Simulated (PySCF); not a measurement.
# C4H10O4Si2: what the fields show

```csv
atom,x (Å),y (Å),z (Å)
C,-3.2751,1.5282,-1.3942
C,-2.5932,0.5733,-0.7877
O,-1.3034,0.7261,-0.4186
Si,-0.3827,-0.2783,0.4883
O,-0.8316,-0.2278,2.0507
Si,-0.0528,-2.4293,-0.1955
O,1.0289,0.6308,0.4135
C,2.1667,0.1315,-0.0068
C,3.3099,1.1116,0.0433
O,2.2881,-1.0074,-0.3902
H,-4.2988,1.3764,-1.6778
H,-2.8261,2.4783,-1.6212
H,-3.0326,-0.3874,-0.5461
H,-0.8867,0.5945,2.5378
H,0.3090,-2.5050,-1.6113
H,0.9140,-3.1401,0.6352
H,-1.3260,-3.1737,-0.0795
H,4.0920,0.7126,0.6856
H,2.9705,2.0721,0.4174
H,3.7246,1.2243,-0.9558
```

Geometry: GFN2-xTB.

Computed with PBE0/pcSseg-1, SCF density, gas phase, non-relativistic in PySCF 2.14.0.

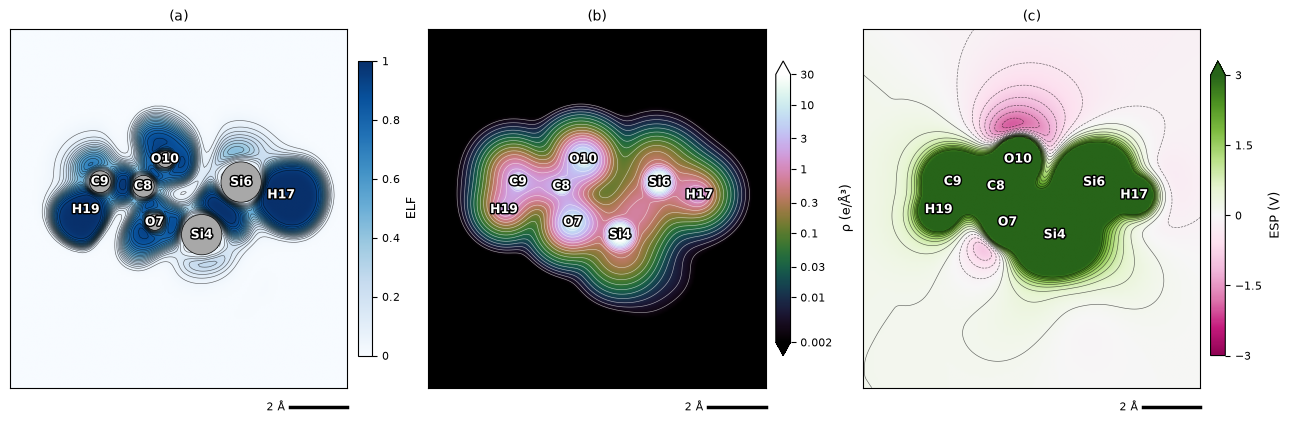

Figure 1. (a) ELF; (b) electron density; (c) molecular electrostatic potential on the plane of atoms Si6, Si4 and O7. Grey discs cover the atomic cores in the ELF map.

Q: What does the map show?

A: The section cuts through Si, O, C and H sites. C–O (1.21 Å): the density is about 3.3 e/Å³ at the midpoint; the ELF peaks at about 0.85 between the atoms: a short, multiple covalent bond. Si–Si (2.28 Å): ρ at the midpoint is about 0.73 e/Å³; the ELF peaks at about 1 between the atoms: localised, covalent bonding. C–O (1.31 Å): ρ is about 2.6 e/Å³ halfway; the ELF peaks at about 0.90 between the atoms, as expected for a polar covalent bond. C–C (1.51 Å): the density is about 1.7 e/Å³ at the midpoint; the ELF peaks at about 0.95 between the atoms: localised, covalent bonding. The ELF also peaks beside O7 and O10, away from the bonds: lone-pair regions. In this plane, outside the dense part of the molecule, the potential is most negative (−2.0 V) near O10.

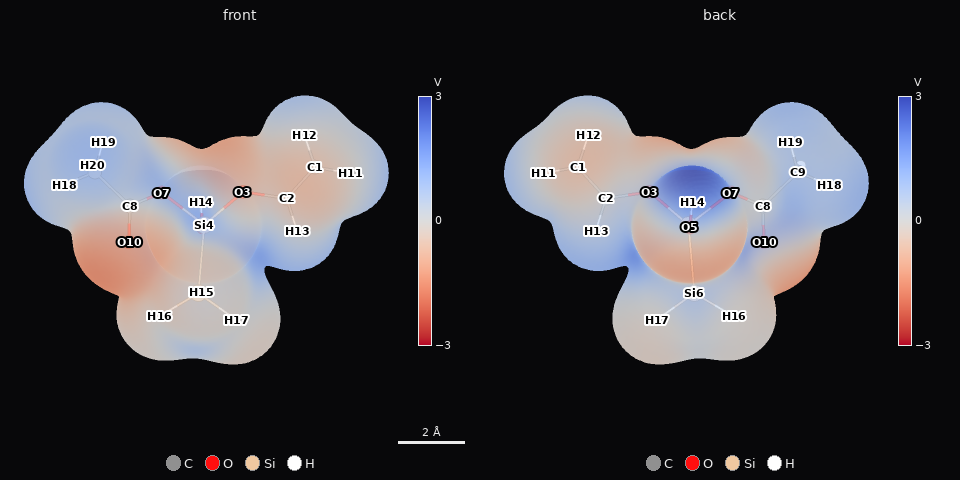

Figure 2. The molecular electrostatic potential painted on the density surface at 0.002 e/bohr³, seen from the front and from behind; the colour scale runs from red (negative) to blue (positive).

Q: Where is the surface potential most negative and most positive?

A: The most negative region (about −1.5 V) lies over O10, the most positive (about +2.7 V) over H14. O10 is a likely acceptor of a hydrogen bond.

Q: What dipole moment does the calculation give?

A: Its dipole moment is 2.51 D.

Timing: the PBE0/pcSseg-1 NMR shielding run behind this (20 atoms in its input) took 78 s on one thread of Arm Neoverse V1, with a peak memory of 1.1 GiB. The host was shared with other jobs.
